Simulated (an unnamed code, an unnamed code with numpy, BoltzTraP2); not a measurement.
# GeBr2 (invented, CdI2 type): |S| of electrons against n = N_ionised, fitted and tested on a withheld row

System: GeBr2 (invented, CdI2 type), 1 Ge and 2 Br in the cell, space group P-3m1. Cell as run: a = 3.921, b = 3.921, c = 6.112 Å, angles 90.0, 90.0, 120.0°, 3 atoms. From the study “What limits the mobility in GeBr2 (invented, CdI2 type)”.

Method: DFT LDA, scalar-relativistic, plane waves, PAW (unnamed code). Settings shared by all rows: cutoff 420 eV. The relaxation-time mobilities include in-scattering, computed again from the inputs after a first pass without it. The continuum model cannot tell whether a carrier traps itself on a few atoms, as holes do in many halides and oxides. Two models stand side by side: the polaron model dresses the carrier and counts polar modes alone, while the relaxation-time model keeps the bare mass and adds acoustic and impurity scattering, so their mobilities need not agree. Hellwarth's formula also reads low where kT is well under the phonon energy, by about 3kT/2ħω. These are closed-form models on parabolic, isotropic bands, good for trends.

Parabolic valleys; elastic rates added, polar scattering with in-scattering (Rode's ladder).

The table, with one value held back:

```
n = N_ionised (cm⁻³)  |S| of electrons (μV/K)
            1.000e15                      954
            1.000e16                      756
            1.000e17                        ?
            1.000e18                      365
            1.000e19                      189
            1.000e20                       58
```

Q: Choose a law, fit it, and give the withheld |S| of electrons (n = N_ionised = 1.000e17 cm⁻³).

**Law.** For a non-degenerate semiconductor the Seebeck coefficient moves by (k/e) ln 10 = 198 μV/K for each decade of carriers, a straight line in log10 n. Only rows with |S| over 200 μV/K (a picked bound, near the onset of degeneracy) and past any maximum of |S| are used. In symbols, S = c0 + c1 log10 n, with |S| of electrons in μV/K.

**Fit.** Least squares on 3 rows: the means are 16.3333 for log10 n and 691.667 for the value; the sums about the means are Sxx = 4.66667 and Sxy = -915.667. So c1 = Sxy/Sxx = -196.21 and c0 = 691.667 − c1 × 16.3333 = 3896.5.

```
n = N_ionised (cm⁻³)  log10 n  computed    fit  computed − fit
            1.000e15       15       954  953.3             0.7
            1.000e16       16       756  757.1            -1.1
            1.000e18       18       365  364.7             0.3
```

The slope is -196 μV/K a decade, 99 % of the non-degenerate 198.

**Prediction.** At n = N_ionised = 1.000e17 cm⁻³, log10 n = 17, so the law predicts 560.9 μV/K. The computed value is 558 μV/K, 2.9 below the prediction (0.5 % of it). The row lies between fitted rows, so this is an interpolation.

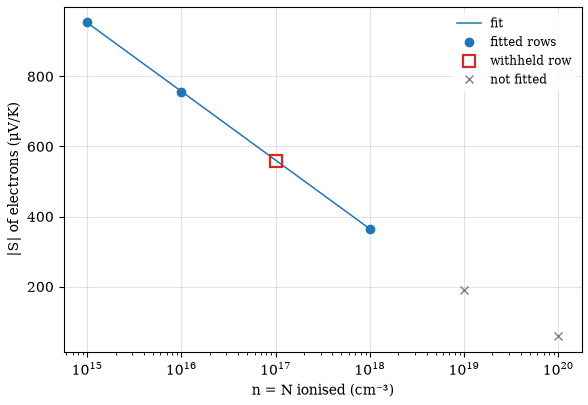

The rows, the fitted law and the withheld row.

Measured cost of this study's runs, whether or not they are used above (LDA, GeBr2, 3 atoms), all on 2 threads of Arm Neoverse V2, shared host:

| program | run | k-mesh | cutoff | dense mesh | runs | wall time |
| --- | --- | --- | --- | --- | --- | --- |
| unnamed code | SCF | 6×6×4 | 420 eV | – | 3 | 1.5 to 4.7 s each |
| unnamed code | cell relaxation | 6×6×4 | 420 eV | – | 1 | 5.5 s |
| unnamed code | cell relaxation | 9×9×6 | 420 eV | – | 2 | 10 to 13 s each |
| unnamed code | SCF, dense-mesh levels and bands, from a saved state | 9×9×6 | 420 eV | 18×18×10 | 1 | 13 s |
| unnamed code | SCF and states at listed k-points, from a saved state | 9×9×6 | 420 eV | – | 1 | 8.8 s |
| BoltzTraP2 | BoltzTraP2 interpolation and integration | – | – | 18×18×10 | 1 | 4.8 s |
| unnamed code | relaxation of atoms and states at listed k-points | 6×6×4 | 420 eV | – | 6 | 4.2 to 8 s each |
| unnamed code | relaxation of atoms | 6×6×4 | 420 eV | – | 1 | 12 s |
| unnamed code | DFPT phonons | 9×9×6 | 420 eV | – | 1 | 2.3 min |

[Launcher and loader lines and one remark on files are left out of these logs.]

[Logs are printed without paths, hosts, clocks, repeated set-up lines and the standing remarks that a program may print on its own settings, such as how far it seeks lower states.]

[Hosts, paths, dates, database ids (printed as entryN), source tags and the programs' standing remarks are cut or masked in the printed files.]
